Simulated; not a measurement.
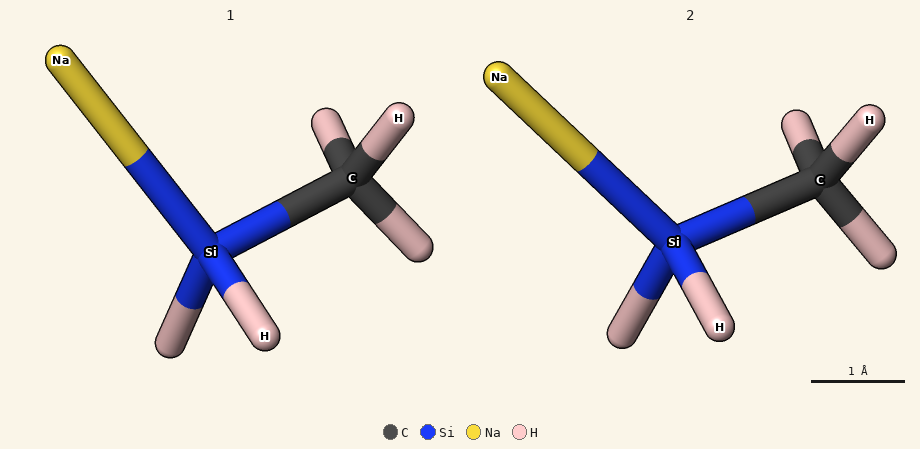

Two geometries of CH5NaSi, drawn at one scale. One is the start of a relaxation, the other its converged end. The picture is a stick view, seen at a tilt.

The calculation used RKS PBE0-D4/def2-TZVP. (force threshold 0.005 eV/Å; at most 200 steps)

**Which of the two is the end point?**

Structure 2 is the relaxed one. The largest move after the best rigid fit is that of the Na atom, 0.32 Å. Largest moves by element: Na 0.32 Å, H 0.13 Å, Si 0.11 Å, C 0.09 Å. Among the contacts that change: H–Si 1.485 → 1.508 Å, Na–Si 2.751 → 2.765 Å, C–H 1.088 → 1.093 Å. Bond angles that change, for instance: C–Si–Na 105.8° → 118.5°, Na–Si–H 120.6° → 112.6°. After 5 geometry steps the energy has fallen by 5.04 kJ/mol. The largest force component goes from 0.38 to 0.0032 eV/Å. The run took of the order of 40 core-seconds on a shared host.
